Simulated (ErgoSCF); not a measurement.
**BN (boron nitride): UB3LYP5/Ahlrichs VTZ**

Aim: the energy change on altering one bond length of BN (boron nitride) at UB3LYP5/Ahlrichs VTZ, from 2 runs. 

The results are computed with ErgoSCF 3.8.

**1. Starting point**

The species is BN (2 atoms), meant as a triplet with charge 0. SMILES: `B#N`. Geometry: relaxed at GFN2-xTB.

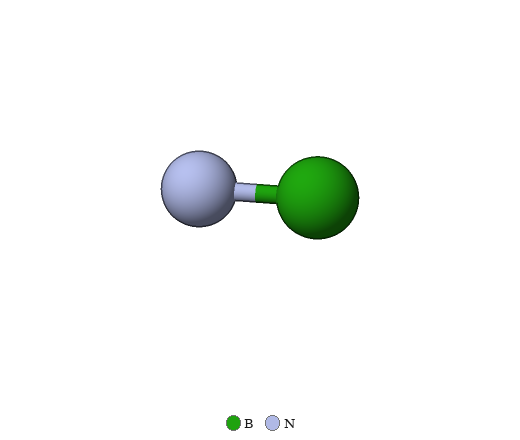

The structure, seen from a chosen angle (boron green, nitrogen light blue).

**2. The energy at UB3LYP5/Ahlrichs VTZ**

molecule.xyz

```xyz
2
BN
B      0.000000     0.000000     0.000000
N      0.000000     0.000000     1.268430
```

input.ego

```
set_nthreads(1)
molecule "molecule.xyz"
scf.max_number_of_iterations = 150
scf.use_diagonalization = 1
basis = "Ahlrichs-VTZ"
spin_polarization = 2
tmpdir = "."
scf.output_mulliken_pop = 1
XC.type = "GC2"
run "B3LYP"
```

Command:

```console
ergo < input.ego
```

The log of the run, shortened:

```text
[...]
INDF Weighted mixed functional:
[...]
INSC Energy   1 =        -44.22196645295
[...]
INDE E_LUMO =         -0.21909698962
[...]
INSC Energy  23 =        -79.37273548109  ( diff     -0.000000000001819 )
[...]
RESC CONVERGED after  23 iterations.
RESC FINAL ENERGY:        -79.37273548109
RESC FINAL <S2> =          2.00251745996
[...]
INSC SCF: dipole_moment_x [atomic units] =       0.00000000
INSC SCF: dipole_moment_y [atomic units] =      -0.00000000
INSC SCF: dipole_moment_z [atomic units] =      -0.84304233
[...]
```

Run time: 3.9 s. Hardware: 1 thread of Arm Neoverse V1, shared host; peak memory 0.26 GiB.

**3. The distorted shape at the same level**

geom.xyz

```xyz
2

B      0.000000     0.000000    -0.443970
N      0.000000     0.000000     1.268430
```

job.ego

```
set_nthreads(1)
molecule "geom.xyz"
spin_polarization = 2
scf.max_number_of_iterations = 150
scf.use_diagonalization = 1
XC.type = "GC2"
scf.output_mulliken_pop = 1
basis = "Ahlrichs-VTZ"
tmpdir = "."
run "B3LYP"
```

Command:

```console
ergo job.ego
```

The log of the run, shortened:

```text
[...]
INDF Weighted mixed functional:
[...]
INSC Energy   1 =        -44.05745300409
[...]
INDE E_LUMO =         -0.18063283353
[...]
INSC Energy  33 =        -79.31899851738  ( diff     -0.000000000000796 )
[...]
RESC CONVERGED after  33 iterations.
RESC FINAL ENERGY:        -79.31899851738
RESC FINAL <S2> =          2.04535617255
[...]
INSC SCF: dipole_moment_x [atomic units] =       0.00000000
INSC SCF: dipole_moment_y [atomic units] =      -0.00000000
INSC SCF: dipole_moment_z [atomic units] =      -0.75285799
[...]
```

Run time: 5.1 s. Hardware: 1 thread of Arm Neoverse V1, shared host; peak memory 0.26 GiB.

**4. What came out**

Level: UB3LYP5/Ahlrichs VTZ.

| quantity | value |
| --- | --- |
| first shape: total energy | -79.37274 Eh |
| first shape: dipole moment | 2.14 D |
| first shape: ⟨S²⟩ | 2.003 |
| distorted shape: total energy | -79.31900 Eh |
| distorted shape: dipole moment | 1.91 D |
| distorted shape: ⟨S²⟩ | 2.045 |
| energy change with the B1–N2 bond stretched from 1.268 to 1.712 Å | 1.462 eV |

In words: With the B1–N2 bond stretched from 1.268 to 1.712 Å the energy rises by 1.46 eV (141 kJ/mol). The first shape isn't relaxed at this level, so the change isn't measured from a minimum.
